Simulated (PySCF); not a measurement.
# C3H7BF3Si (doublet): what the fields show

Input file:

```
{"job": {"kind": "epr", "basis": "pcH-1"}, "charge": 0, "multiplicity": 2}
B     -0.289257    -1.267213     1.324616
C     -0.359452     0.053048     0.525750
C      0.680666     0.251456    -0.606620
C      2.079760     0.419121    -0.029439
Si    -2.130026    -0.001668    -0.135932
F     -2.467671     1.170129    -1.159115
F     -3.267444     0.115020     0.968035
F     -2.512247    -1.311422    -0.951139
H      0.204248    -2.268021     0.999464
H     -0.317718     0.944272     1.164313
H      0.662739    -0.613187    -1.271685
H      0.424316     1.134084    -1.197873
H      2.347042    -0.448042     0.570547
H      2.810391     0.528712    -0.827843
H      2.130240     1.301700     0.605009
```

Launched as:

```sh
OMP_NUM_THREADS=1 python probes_run.py task.json out
```

Geometry: GFN2-xTB.

Method: UKS B3LYP, pcH-1 on B C F H Si, non-relativistic, mean-field spin-orbit, GIAO in PySCF.

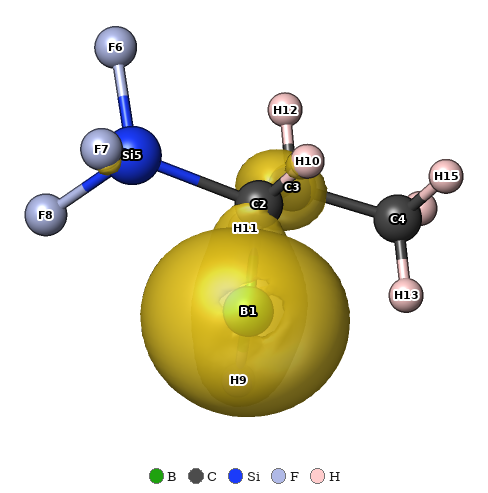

Figure 1. Isosurface of the spin density at +0.015 e/Å³ (yellow), seen at a tilt.

> Which atoms carry the spin?

The unpaired spin (1 electron) lies mostly on B1 (about 0.8), in electrons by Hirshfeld's partition.

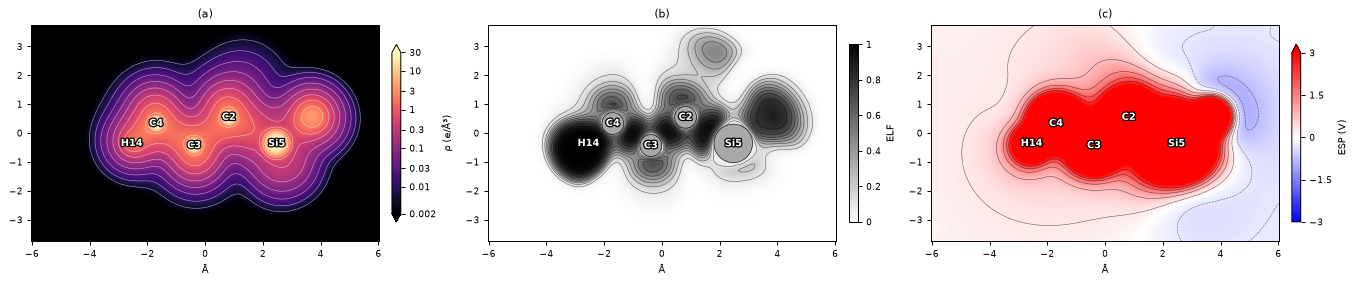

Figure 2. (a) total electron density; (b) ELF; (c) molecular electrostatic potential on the plane of atoms C2, C3 and C4. Grey discs cover the atomic cores in the ELF map.

> Read the bonding off the picture.

- The section cuts through C, Si and H sites.
- C–C (1.52 Å): ρ is about 1.6 e/Å³ halfway; the ELF peaks at about 0.95 between the atoms: a shared electron pair.
- C–Si (1.89 Å): the density is about 0.94 e/Å³ at the midpoint; the ELF peaks at about 0.95 between the atoms; a shared electron pair.
- C–H (1.09 Å): the density is about 2 e/Å³ at the midpoint; the ELF climbs to about 1 towards the hydrogen, as it does in any bond to H: a covalent bond by its length.
- The ELF also peaks beside F7, away from the bonds: non-bonding electrons, paired or unpaired.
- In this plane, outside the dense part of the molecule, the potential is most negative (−0.9 V) near F7, which lies off the plane.

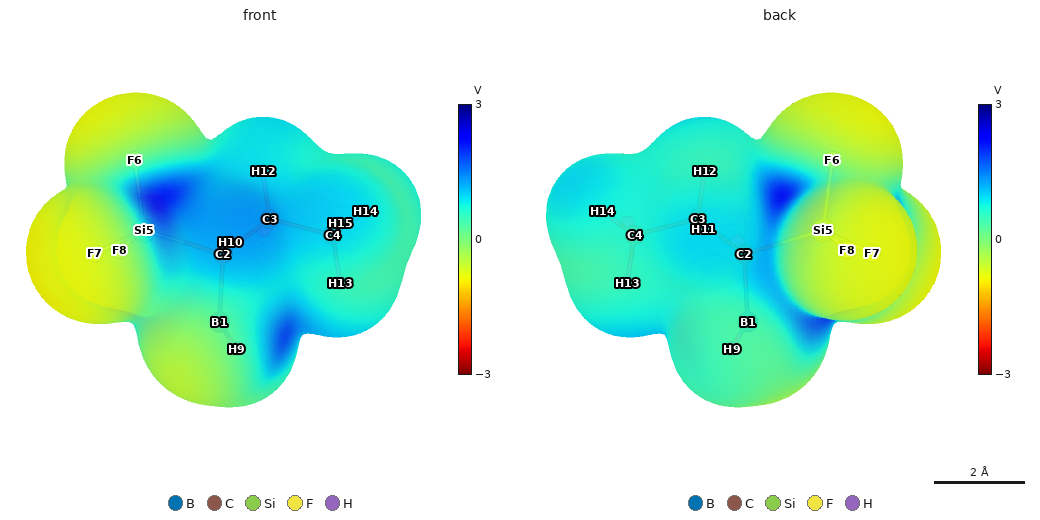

Figure 3. The molecular electrostatic potential painted on the density surface at 0.002 e/bohr³, seen from the front and from behind; the colour scale runs from red (negative) to blue (positive).

> Describe the electrostatic potential map.

The most negative region (about −0.9 V) lies over F6 and F7, the most positive (about +2.0 V) over Si5.

Cost: the PySCF run behind this (15 atoms in its input) took 75 s of wall time on one thread of Arm Neoverse V2, with a peak memory of 0.97 GiB. The host was shared with other jobs.
